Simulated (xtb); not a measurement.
C₄H₁₄GeSi: geometry relaxation (part 1 of 5)

C₄H₁₄GeSi (GeH2Me(SiMe3)), computed with GFN1-xTB (xtb 6.7.1).

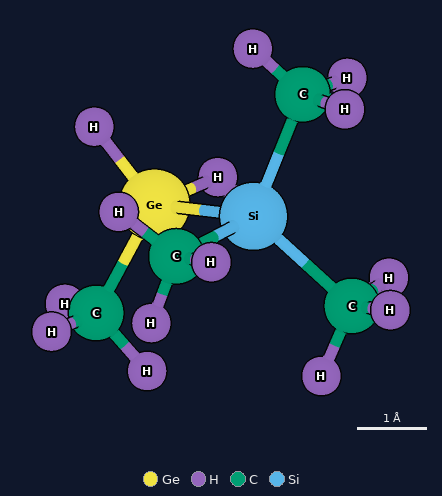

Fig. 1: The starting structure (ball-and-stick view, seen at a tilt). Sticks mark near contacts. Bond lengths as drawn: C–Ge 1.87 Å, C–H 0.97 to 1.16 Å, C–Si 1.94 to 1.97 Å, Ge–H 1.44 to 1.63 Å and Ge–Si 2.42 Å.

The input (mol.xyz)
```
20
C4H14GeSi
Ge     0.938330     1.344520     0.794500
H      1.159650     1.302040     2.212390
H      2.475150     1.435450     0.253340
C      0.151360     2.933010     0.201430
H      0.734100     3.743490     0.485980
H     -0.744520     3.022880     0.555120
H      0.114510     2.991200    -0.935220
Si    -0.033750    -0.700040    -0.065520
C     -1.889180    -0.706640     0.511990
C     -0.021120    -0.818310    -2.012130
C      0.855720    -2.258350     0.749940
H     -2.413340    -1.562000     0.219970
H     -2.427120     0.077980     0.057690
H     -2.008360    -0.623480     1.580180
H     -0.572840     0.072020    -2.453720
H      1.111080    -0.728830    -2.229920
H     -0.509620    -1.712760    -2.324980
H      1.844020    -2.239550     0.353260
H      0.820630    -2.227010     1.745470
H      0.332550    -3.088740     0.285680
```

Hardware: 1 thread of Intel Xeon @ 2.70GHz, 189 GiB of memory available, shared host.

Run as:
```bash
xtb --opt extreme --gfn 1 -- mol.xyz > run.log 2> xtb.err
```

Log
```
* xtb version 6.7.1
   ID    Z sym.   atoms
    1   32 Ge     1
    2    1 H      2, 3, 5-7, 12-20
    3    6 C      4, 9-11
    4   14 Si     8

           -------------------------------------------------
          |                Calculation Setup                |
           -------------------------------------------------

          program call               : xtb --opt extreme --gfn 1 -- mol.xyz
          coordinate file            : mol.xyz
          omp threads                :                     1

           -------------------------------------------------
          |                 G F N 1 - x T B                 |
           -------------------------------------------------

      * Hamiltonian:
        H0-scaling (s, p, d)           1.850000    2.250000    2.000000
        zeta-weighting                 0.000000
      * Dispersion:
        s8                             2.400000
        a1                             0.630000
        a2                             5.000000
        s9                             0.000000
      * Repulsion:
        kExp                           1.500000
        rExp                           1.000000
      * Coulomb:
        alpha                          2.000000
        third order                    atomic
        anisotropic                    false
      * Halogen bond correction:
        rad-scale                      1.300000
        damping                        0.440000

          ...................................................
          :                      SETUP                      :
          :.................................................:
          :  # basis functions                  64          :
          :  # atomic orbitals                  62          :
          :  # shells                           42          :
          :  # electrons                        38          :
          :  # halogen bonds                     0          :
          :  max. iterations                   250          :
          :  Hamiltonian                  GFN1-xTB          :
          :  restarted?                      false          :
          :  GBSA solvation                  false          :
          :  PC potential                    false          :
          :  electronic temp.          300.0000000     K    :
          :  accuracy                    1.0000000          :
          :  -> integral cutoff          0.2500000E+02      :
          :  -> integral neglect         0.1000000E-07      :
          :  -> SCF convergence          0.1000000E-05 Eh   :
          :  -> wf. convergence          0.2000000E-04 e    :
          :  Broyden damping             0.4000000          :
          :  net charge                          0          :
          :  unpaired electrons                  0          :
          ...................................................

 iter      E             dE          RMSdq      gap      omega  full diag
   1    -19.6612637 -0.196613E+02  0.740E+00    5.10       0.0  T
   2    -19.6998242 -0.385605E-01  0.453E+00    4.03       1.0  T
   3    -19.4934183  0.206406E+00  0.253E+00    5.16       1.0  T
   4    -19.7655194 -0.272101E+00  0.558E-01    4.71       1.0  T
   5    -19.7744467 -0.892738E-02  0.198E-01    4.56       1.0  T
   6    -19.7746252 -0.178466E-03  0.106E-01    4.56       1.0  T
   7    -19.7747374 -0.112167E-03  0.363E-02    4.55       1.0  T
   8    -19.7747795 -0.421256E-04  0.437E-03    4.54       5.1  T
   9    -19.7747799 -0.366037E-06  0.364E-04    4.54      61.4  T
  10    -19.7747799  0.110557E-08  0.260E-04    4.54      86.1  T
  11    -19.7747799 -0.165167E-08  0.354E-05    4.54     632.4  T
  12    -19.7747799 -0.414957E-11  0.548E-06    4.54    4078.9  T

   *** convergence criteria satisfied after 12 iterations ***

         #    Occupation            Energy/Eh            Energy/eV
      -------------------------------------------------------------
         1        2.0000           -0.6569530             -17.8766
       ...           ...                  ...                  ...
        13        2.0000           -0.5112435             -13.9116
        14        2.0000           -0.5068532             -13.7922
        15        2.0000           -0.4648578             -12.6494
        16        2.0000           -0.4505227             -12.2593
        17        2.0000           -0.4352968             -11.8450
        18        2.0000           -0.4329275             -11.7806
        19        2.0000           -0.4050690             -11.0225 (HOMO)
        20                         -0.2382247              -6.4824 (LUMO)
        21                         -0.2160482              -5.8790
        22                         -0.1974092              -5.3718
        23                         -0.1819782              -4.9519
        24                         -0.1587603              -4.3201
       ...                                ...                  ...
        62                          0.8835497              24.0426
      -------------------------------------------------------------
                  HL-Gap            0.1668443 Eh            4.5401 eV
             Fermi-level           -0.3216468 Eh           -8.7525 eV

 SCC (total)                   0 d,  0 h,  0 min,  0.031 sec
 SCC setup                      ...        0 min,  0.000 sec (  0.444%)
 Dispersion                     ...        0 min,  0.000 sec (  0.266%)
 classical contributions        ...        0 min,  0.000 sec (  0.101%)
 integral evaluation            ...        0 min,  0.007 sec ( 24.473%)
 iterations                     ...        0 min,  0.009 sec ( 30.540%)
 molecular gradient             ...        0 min,  0.013 sec ( 43.423%)
 printout                       ...        0 min,  0.000 sec (  0.717%)

         :::::::::::::::::::::::::::::::::::::::::::::::::::::
         ::                     SUMMARY                     ::
         :::::::::::::::::::::::::::::::::::::::::::::::::::::
         :: total energy             -19.469378736079 Eh    ::
         :: gradient norm              0.239327873416 Eh/a0 ::
         :: HOMO-LUMO gap              4.540064053572 eV    ::
         ::.................................................::
         :: SCC energy               -19.774779872737 Eh    ::
         :: -> electrostatic           0.018195533553 Eh    ::
         :: repulsion energy           0.313804304333 Eh    ::
         :: dispersion energy         -0.008403167675 Eh    ::
         :: halogen bond corr.         0.000000000000 Eh    ::
         :: add. restraining           0.000000000000 Eh    ::
         :: total charge              -0.000000000000 e     ::
         :::::::::::::::::::::::::::::::::::::::::::::::::::::

      -----------------------------------------------------------
     |                   =====================                   |
     |                        A N C O P T                        |
     |                   =====================                   |
     |               Approximate Normal Coordinate               |
     |                Rational Function Optimizer                |
      -----------------------------------------------------------
      -----------------------------------------------------------
     |                   =====================                   |
     |                        A N C O P T                        |
     |                   =====================                   |
     |               Approximate Normal Coordinate               |
     |                Rational Function Optimizer                |
      -----------------------------------------------------------

          ...................................................
          :                      SETUP                      :
          :.................................................:
          :   optimization level           extreme          :
          :   max. optcycles                   400          :
          :   ANC micro-cycles                  20          :
          :   degrees of freedom                54          :
          :.................................................:
          :   RF solver                   davidson          :
          :   write xtbopt.log                true          :
          :   linear?                        false          :
          :   energy convergence         0.5000000E-07 Eh   :
          :   grad. convergence          0.5000000E-04 Eh/α :
          :   maxmium RF displ.          1.0000000          :
          :   Hlow (freq-cutoff)         0.1000000E-01      :
          :   Hmax (freq-cutoff)         5.0000000          :
          :   S6 in model hess.         20.0000000          :
          ...................................................

generating ANC from exact Hessian ...
Using Lindh-Hessian (1995)
 Shifting diagonal of input Hessian by    9.8350516263571702E-003
 Lowest  eigenvalues of input Hessian
    0.000000    0.000000    0.000000    0.000000    0.000000    0.000000
    0.010000    0.010358    0.010408    0.010917    0.011348    0.011766
    0.012341    0.012679    0.012718    0.013212    0.013383    0.014441
 Highest eigenvalues
    1.168126    1.174510    1.178158    1.183503    1.412341    1.454832

........................................................................
.............................. CYCLE    1 ..............................
........................................................................

 iter      E             dE          RMSdq      gap      omega  full diag
   1    -19.7747799 -0.197748E+02  0.715E-07    4.54       0.0  T
   2    -19.7747799 -0.568434E-13  0.370E-07    4.54   60484.3  T
   3    -19.7747799  0.213163E-13  0.110E-07    4.54  100000.0  T
     SCC iter.                  ...        0 min,  0.002 sec
     gradient                   ...        0 min,  0.013 sec
 * total energy  :   -19.4693787 Eh     change       -0.5613288E-12 Eh
   gradient norm :     0.2393275 Eh/α   predicted     0.0000000E+00 (-100.00%)
   displ. norm   :     0.3812323 α      lambda       -0.6898533E-01
   maximum displ.:     0.1887839 α      in ANC's #41, #26, #25, ...

........................................................................
.............................. CYCLE    2 ..............................
........................................................................

 iter      E             dE          RMSdq      gap      omega  full diag
   1    -19.7672204 -0.197672E+02  0.187E-01    4.74       0.0  T
   2    -19.7674194 -0.199057E-03  0.962E-02    4.72       1.0  T
   3    -19.7674011  0.183656E-04  0.358E-02    4.74       1.0  T
   4    -19.7674405 -0.394302E-04  0.202E-02    4.72       1.1  T
   5    -19.7674513 -0.107645E-04  0.582E-03    4.72       3.8  T
   6    -19.7674518 -0.575359E-06  0.113E-03    4.72      19.7  T
   7    -19.7674518 -0.122437E-07  0.201E-04    4.72     111.1  T
   8    -19.7674518 -0.157307E-09  0.280E-05    4.72     799.8  T
   9    -19.7674518 -0.218492E-11  0.787E-06    4.72    2840.3  T
     SCC iter.                  ...        0 min,  0.005 sec
     gradient                   ...        0 min,  0.013 sec
 * total energy  :   -19.5125027 Eh     change       -0.4312398E-01 Eh
   gradient norm :     0.0697384 Eh/α   predicted    -0.3951072E-01 (  -8.38%)
   displ. norm   :     0.3134168 α      lambda       -0.1227621E-01
   maximum displ.:     0.1490494 α      in ANC's #14, #17, #38, ...

........................................................................
.............................. CYCLE    3 ..............................
........................................................................

 iter      E             dE          RMSdq      gap      omega  full diag
   1    -19.7605465 -0.197605E+02  0.118E-01    4.80       0.0  T
   2    -19.7606078 -0.613314E-04  0.596E-02    4.81       1.0  T
   3    -19.7606056  0.224508E-05  0.234E-02    4.80       1.0  T
   4    -19.7606105 -0.486748E-05  0.107E-02    4.81       2.1  T
   5    -19.7606147 -0.425966E-05  0.287E-03    4.81       7.8  T
   6    -19.7606149 -0.153959E-06  0.837E-04    4.81      26.7  T
   7    -19.7606149 -0.187569E-07  0.140E-04    4.81     160.2  T
   8    -19.7606149 -0.628724E-10  0.183E-05    4.81    1219.4  T
     SCC iter.                  ...        0 min,  0.005 sec
     gradient                   ...        0 min,  0.014 sec
 * total energy  :   -19.5178650 Eh     change       -0.5362279E-02 Eh
   gradient norm :     0.0254443 Eh/α   predicted    -0.6741131E-02 (  25.71%)
   displ. norm   :     0.1775735 α      lambda       -0.2719621E-02
   maximum displ.:     0.0687716 α      in ANC's #18, #4, #34, ...

........................................................................
.............................. CYCLE    4 ..............................
........................................................................

 iter      E             dE          RMSdq      gap      omega  full diag
   1    -19.7598537 -0.197599E+02  0.572E-02    4.86       0.0  T
   2    -19.7598801 -0.263899E-04  0.337E-02    4.87       1.0  T
   3    -19.7598863 -0.622165E-05  0.196E-02    4.86       1.1  T
   4    -19.7598939 -0.759734E-05  0.464E-03    4.87       4.8  T
   5    -19.7598948 -0.846593E-06  0.191E-03    4.86      11.7  T
   6    -19.7598948 -0.647842E-07  0.332E-04    4.86      67.3  T
   7    -19.7598948 -0.617785E-09  0.393E-05    4.86     568.7  T
   8    -19.7598948 -0.243077E-10  0.992E-06    4.86    2253.0  T
     SCC iter.                  ...        0 min,  0.005 sec
     gradient                   ...        0 min,  0.013 sec
 * total energy  :   -19.5187729 Eh     change       -0.9079489E-03 Eh
   gradient norm :     0.0120233 Eh/α   predicted    -0.1402707E-02 (  54.49%)
   displ. norm   :     0.0770412 α      lambda       -0.5279665E-03
   maximum displ.:     0.0375679 α      in ANC's #15, #17, #23, ...

........................................................................
.............................. CYCLE    5 ..............................
........................................................................
```

Timing: the xtb run behind this (20 atoms in its input) took 0.58 s of wall time on one thread of Intel Xeon at 2.7 GHz. The machine was shared with other jobs, which can slow a run.
